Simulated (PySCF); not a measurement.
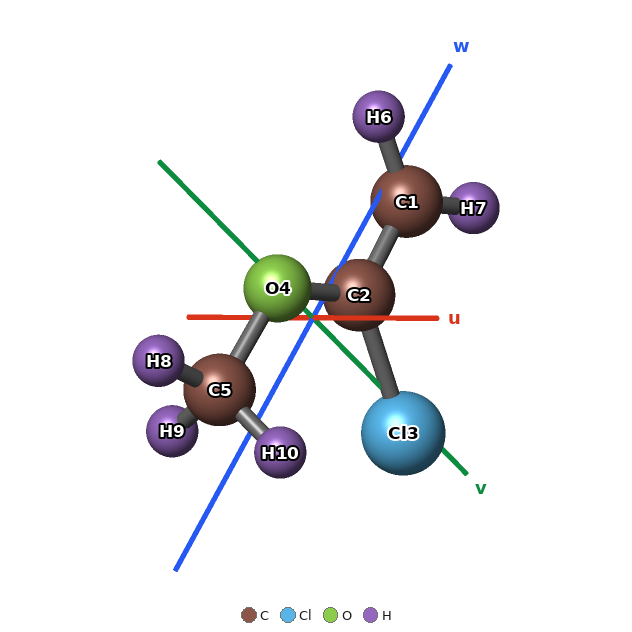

The lines u, v and w are the principal axes of the static dipole polarisability. The geometry was computed by an optimisation with GFN2-xTB. No frequency run is at hand to confirm it as a minimum. Level of theory: PBE0/def2-SVPD (PySCF 2.14.0).

Along which axis is the molecule most polarisable, and along which least?

Answer. Most along w (nearly parallel to the C1–C2 bond), least along u.

Give the three principal values.

Answer. u 41.3, v 58.0, w 71.7 bohr³; mean 57.0, anisotropy 26.3 bohr³.

The TDDFT PBE0/def2-SVPD run behind this (10 atoms in its input) took 15 s (wall time) on one thread of Arm Neoverse V1, with a peak memory of 0.63 GiB. The host was shared, so the time is rough.
